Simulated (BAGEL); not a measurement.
**CHClFNOSi (SMILES O=C=N[SiH](F)Cl): levels of theory compared**

Wanted: a comparison of 3 runs (B3LYP/6-31G*, PBE0/6-31G*, RI-MP2/6-31G*) of CHClFNOSi. 

The results are computed with BAGEL 1.2.2.

4 further runs of the same task are left out: 3 that didn't finish, 1 set aside as unsound or not needed.

## Step 1: The molecule

The species is CHClFNOSi (7 atoms), meant as a singlet with charge 0. SMILES: `O=C=N[SiH](F)Cl`. The shape is that of a PBE0-D4/def2-TZVP optimisation. This is one conformer, not always the lowest.

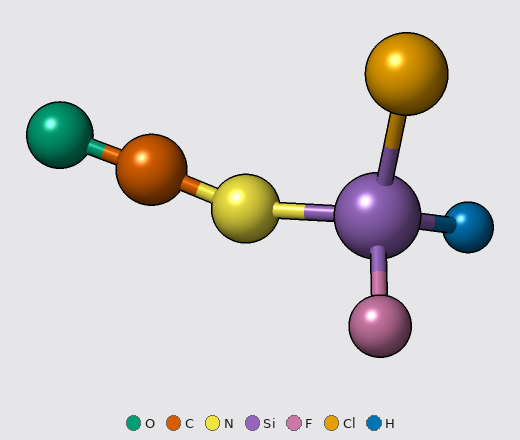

Viewed from a chosen angle; oxygen teal, carbon orange, nitrogen yellow, silicon purple, fluorine pink, chlorine amber, hydrogen blue.

## Step 2: The energy at B3LYP/6-31G(d) (density fitting with cc-pvqz-jkfit, spherical functions) (run 1)

job.json reads:

```json
{ "bagel" : [

{
  "title" : "molecule",
  "basis" : "6-31gs.json",
  "df_basis" : "cc-pvqz-jkfit",
  "angstrom" : true,
  "geometry" : [
    { "atom" : "O", "xyz" : [    0.815200,   -2.357500,    1.658700 ] },
    { "atom" : "C", "xyz" : [    0.512200,   -1.559700,    0.874600 ] },
    { "atom" : "N", "xyz" : [    0.199300,   -0.771000,    0.028300 ] },
    { "atom" : "Si", "xyz" : [   -0.274200,    0.722000,   -0.596700 ] },
    { "atom" : "F", "xyz" : [    0.917700,    1.292700,   -1.464400 ] },
    { "atom" : "Cl", "xyz" : [   -0.652900,    2.033600,    0.904000 ] },
    { "atom" : "H", "xyz" : [   -1.456100,    0.571700,   -1.450200 ] }
  ]
},
{ "title" : "ks", "xc_func" : "b3lyp" },
{ "title" : "print", "file" : "orbitals.molden", "orbitals" : true }

]}
```

The basis set 6-31G* is read from a file made from the Basis Set Exchange's data (not shown).

On the command line:

```
$ BAGEL_NUM_THREADS=1 BAGEL job.json > job.out
```

Standard output:

```text
* using 1 threads per process

  ===============================================================
  ===============================================================

  *** Geometry ***

  { "atom" : "O", "xyz" : [      1.540505,     -4.455029,      3.134489 ] },
  { "atom" : "C", "xyz" : [      0.967918,     -2.947406,      1.652754 ] },
  { "atom" : "N", "xyz" : [      0.376622,     -1.456979,      0.053479 ] },
  { "atom" : "Si", "xyz" : [     -0.518163,      1.364382,     -1.127600 ] },
  { "atom" : "F", "xyz" : [      1.734202,      2.442849,     -2.767315 ] },
  { "atom" : "Cl", "xyz" : [     -1.233802,      3.842947,      1.708312 ] },
  { "atom" : "H", "xyz" : [     -2.751630,      1.080356,     -2.740481 ] },

  Number of auxiliary basis functions:      771

  Since a DF basis is specified, we compute 2- and 3-index integrals:
    o Being stored without compression. Storage requirement is 0.055 GB

  Number of basis functions:       94
  Number of electrons      :       62

    * METHOD: MOLECULE                             0.57

  *** Kohn-Sham DFT ***

    * Removing 12755 points whose weight is below 1.00e-10
    * Grid points: 91587

  === Nuclear Repulsion ===
   337.9617615255

       - DIIS with orbital gradients will be used.

  === KS iteration (b3lyp / 6-31gs.json) ===
      0       -956.84948979          0.13021721           0.53
      1       -706.36925457          0.17590447           0.44
      2       -806.61357441          0.12351445           0.45
      3       -936.74937703          0.15377818           0.52
      4      -1015.21294378          0.06955437           0.45
      5      -1005.34385138          0.10731485           0.41
      6      -1011.85491530          0.07306451           0.44
      7       -963.67969403          0.15739764           0.41
      8       -996.23349197          0.12631929           0.42
      9      -1017.66902349          0.03467435           0.42
     10      -1017.61966987          0.03495098           0.42
     11      -1018.31000137          0.00791747           0.42
     12      -1018.29707385          0.00967899           0.42
     13      -1018.35396290          0.00261581           0.42
     14      -1018.35783850          0.00041789           0.42
     15      -1018.35790071          0.00028634           0.41
     16      -1018.35797701          0.00005906           0.42
     17      -1018.35798050          0.00002369           0.42
     18      -1018.35798084          0.00000736           0.41
     19      -1018.35798085          0.00000698           0.42
     20      -1018.35798088          0.00000041           0.44
     21      -1018.35798088          0.00000037           0.41
     22      -1018.35798088          0.00000011           0.41
     23      -1018.35798088          0.00000005           0.41
     24      -1018.35798088          0.00000002           0.41
     25      -1018.35798088          0.00000001           0.41
    * SCF iteration converged.

    * Permanent dipole moment:
           (    0.374544,     0.089472,     0.299326) a.u.

    * METHOD: KS                                  11.61

    * METHOD: PRINT                                0.01

  ===============================================================
```

Wall time 13 s (1 thread of Intel Xeon 6975P-C (Granite Rapids), shared host); peak memory 0.47 GiB.

## Step 3: The energy at PBE0/6-31G(d) (density fitting with cc-pvqz-jkfit, spherical functions) (run 2)

input.json reads:

```json
{ "bagel" : [

{
  "title" : "molecule",
  "basis" : "6-31gs.json",
  "df_basis" : "cc-pvqz-jkfit",
  "angstrom" : true,
  "geometry" : [
    { "atom" : "O", "xyz" : [    0.815200,   -2.357500,    1.658700 ] },
    { "atom" : "C", "xyz" : [    0.512200,   -1.559700,    0.874600 ] },
    { "atom" : "N", "xyz" : [    0.199300,   -0.771000,    0.028300 ] },
    { "atom" : "Si", "xyz" : [   -0.274200,    0.722000,   -0.596700 ] },
    { "atom" : "F", "xyz" : [    0.917700,    1.292700,   -1.464400 ] },
    { "atom" : "Cl", "xyz" : [   -0.652900,    2.033600,    0.904000 ] },
    { "atom" : "H", "xyz" : [   -1.456100,    0.571700,   -1.450200 ] }
  ]
},
{
  "title" : "ks",
  "xc_func" : "pbe0"
},
{
  "title" : "print",
  "file" : "orbitals.molden",
  "orbitals" : true
}

]}
```

The basis set 6-31G* is read from a file made from the Basis Set Exchange's data (not shown).

On the command line:

```
$ BAGEL_NUM_THREADS=1 BAGEL input.json > input.out
```

Standard output:

```text
* using 1 threads per process

  ===============================================================
  ===============================================================

  *** Geometry ***

  { "atom" : "O", "xyz" : [      1.540505,     -4.455029,      3.134489 ] },
  { "atom" : "C", "xyz" : [      0.967918,     -2.947406,      1.652754 ] },
  { "atom" : "N", "xyz" : [      0.376622,     -1.456979,      0.053479 ] },
  { "atom" : "Si", "xyz" : [     -0.518163,      1.364382,     -1.127600 ] },
  { "atom" : "F", "xyz" : [      1.734202,      2.442849,     -2.767315 ] },
  { "atom" : "Cl", "xyz" : [     -1.233802,      3.842947,      1.708312 ] },
  { "atom" : "H", "xyz" : [     -2.751630,      1.080356,     -2.740481 ] },

  Number of auxiliary basis functions:      771

  Since a DF basis is specified, we compute 2- and 3-index integrals:
    o Being stored without compression. Storage requirement is 0.055 GB

  Number of basis functions:       94
  Number of electrons      :       62

    * METHOD: MOLECULE                             0.51

  *** Kohn-Sham DFT ***

    * Removing 12755 points whose weight is below 1.00e-10
    * Grid points: 91587

  === Nuclear Repulsion ===
   337.9617615255

       - DIIS with orbital gradients will be used.

  === KS iteration (pbe0 / 6-31gs.json) ===
      0       -956.37410142          0.12986760           0.60
      1       -707.05549404          0.17450255           0.42
      2       -806.79464819          0.12399982           0.42
      3       -937.52869660          0.14550554           0.52
      4      -1012.83087210          0.06432551           0.44
      5      -1006.69211455          0.10981438           0.42
      6      -1003.91288509          0.11268515           0.41
      7       -948.74190722          0.15677443           0.45
      8      -1012.29537467          0.07458118           0.43
      9      -1017.68459587          0.01212665           0.42
     10      -1017.67061758          0.01347267           0.47
     11      -1017.77590360          0.00269030           0.42
     12      -1017.77948802          0.00123057           0.42
     13      -1017.78016384          0.00063660           0.45
     14      -1017.78042384          0.00014908           0.43
     15      -1017.78043607          0.00003147           0.44
     16      -1017.78043694          0.00001052           0.44
     17      -1017.78043706          0.00000187           0.44
     18      -1017.78043706          0.00000133           0.42
     19      -1017.78043706          0.00000076           0.42
     20      -1017.78043706          0.00000023           0.44
     21      -1017.78043706          0.00000005           0.43
     22      -1017.78043706          0.00000002           0.43
     23      -1017.78043706          0.00000001           0.43
    * SCF iteration converged.

    * Permanent dipole moment:
           (    0.378825,     0.097581,     0.302310) a.u.

    * METHOD: KS                                  11.04

    * METHOD: PRINT                                0.01

  ===============================================================
```

Wall time 12 s (1 thread of Intel Xeon 6975P-C (Granite Rapids), shared host); peak memory 0.47 GiB.

## Step 4: The energy at RI-MP2/6-31G(d) (density fitting with cc-pvqz-jkfit, spherical functions) (run 3)

Edit input.json of step 3 so:

```diff
@@ -6,3 +6,3 @@
   "df_basis" : "cc-pvqz-jkfit",
-  "angstrom" : true,
+  "angstrom" : "true",
   "geometry" : [
@@ -17,11 +17,4 @@
 },
-{
-  "title" : "ks",
-  "xc_func" : "pbe0"
-},
-{
-  "title" : "print",
-  "file" : "orbitals.molden",
-  "orbitals" : true
-}
+{ "title" : "hf", "charge" : 0 },
+{ "title" : "mp2", "charge" : 0, "ncore" : 14 }
```

The basis set 6-31G* is read from a file made from the Basis Set Exchange's data (not shown).

On the command line:

```
$ BAGEL_NUM_THREADS=1 BAGEL input.json > input.out
```

Standard output:

```text
* using 1 threads per process

  ===============================================================
  ===============================================================

  *** Geometry ***

  { "atom" : "O", "xyz" : [      1.540505,     -4.455029,      3.134489 ] },
  { "atom" : "C", "xyz" : [      0.967918,     -2.947406,      1.652754 ] },
  { "atom" : "N", "xyz" : [      0.376622,     -1.456979,      0.053479 ] },
  { "atom" : "Si", "xyz" : [     -0.518163,      1.364382,     -1.127600 ] },
  { "atom" : "F", "xyz" : [      1.734202,      2.442849,     -2.767315 ] },
  { "atom" : "Cl", "xyz" : [     -1.233802,      3.842947,      1.708312 ] },
  { "atom" : "H", "xyz" : [     -2.751630,      1.080356,     -2.740481 ] },

  Number of auxiliary basis functions:      771

  Since a DF basis is specified, we compute 2- and 3-index integrals:
    o Being stored without compression. Storage requirement is 0.055 GB

  Number of basis functions:       94
  Number of electrons      :       62

    * METHOD: MOLECULE                             0.54

  *** RHF ***

  === Nuclear Repulsion ===
   337.9617615255

      * DIIS with orbital gradients will be used.

  === RHF iteration (6-31gs.json) ===
      0      -1015.49694238          0.01985484           0.15
      1      -1015.67386097          0.01317003           0.17
      2      -1015.76775932          0.00164588           0.16
      3      -1015.76930819          0.00086398           0.14
      4      -1015.76978945          0.00015132           0.14
      5      -1015.76980764          0.00004116           0.14
      6      -1015.76980968          0.00001383           0.15
      7      -1015.76981003          0.00000400           0.14
      8      -1015.76981006          0.00000217           0.15
      9      -1015.76981006          0.00000111           0.15
     10      -1015.76981007          0.00000056           0.14
     11      -1015.76981007          0.00000023           0.14
     12      -1015.76981007          0.00000008           0.14
     13      -1015.76981007          0.00000003           0.14
     14      -1015.76981007          0.00000001           0.14
     15      -1015.76981007          0.00000001           0.14
    * SCF iteration converged.

    * Permanent dipole moment:
           (    0.461929,     0.080868,     0.355443) a.u.

    * METHOD: HF                                   2.61

  *** RHF ***

  === Nuclear Repulsion ===
   337.9617615255

      * DIIS with orbital gradients will be used.

  === RHF iteration (6-31gs.json) ===
      0      -1015.76981007          0.00000000           0.14
    * SCF iteration converged.

    * Permanent dipole moment:
           (    0.461929,     0.080868,     0.355443) a.u.

  === DF-MP2 calculation ===

    * freezing 14 orbitals
    * 3-index integral transformation done
    * assembly done

      MP2 correlation energy:   -0.8190425060      0.08

      MP2 total energy:       -1016.5888525731

    * METHOD: MP2                                  0.38

  ===============================================================
```

Run time: 3.9 s. Hardware: 1 thread of Intel Xeon 6975P-C (Granite Rapids), shared host; peak memory 0.21 GiB.

## Step 5: All runs side by side

```
run                                                                    level  frozen core orbitals   energy (Eh)  dipole moment (D)  HOMO energy (eV)  LUMO energy (eV)  wall time
  1   B3LYP/6-31G* (density fitting with cc-pvqz-jkfit, spherical functions)                     –  -1018.357981               1.24             -8.94             -0.26       13 s
  2    PBE0/6-31G* (density fitting with cc-pvqz-jkfit, spherical functions)                     –  -1017.780437               1.26             -9.28             -0.08       12 s
  3  RI-MP2/6-31G* (density fitting with cc-pvqz-jkfit, spherical functions)                    14  -1016.588853                  –                 –                 –      3.9 s
```

## Step 6: What came out

```
                                           quantity           value
                                run 3: total energy  -1016.58885 Eh
run 3: correlation energy (14 core orbitals frozen)      -819.0 mEh
```

In words: Totals of different functionals can't be ranked against each other. All runs together took 29 s, the longest 13 s.
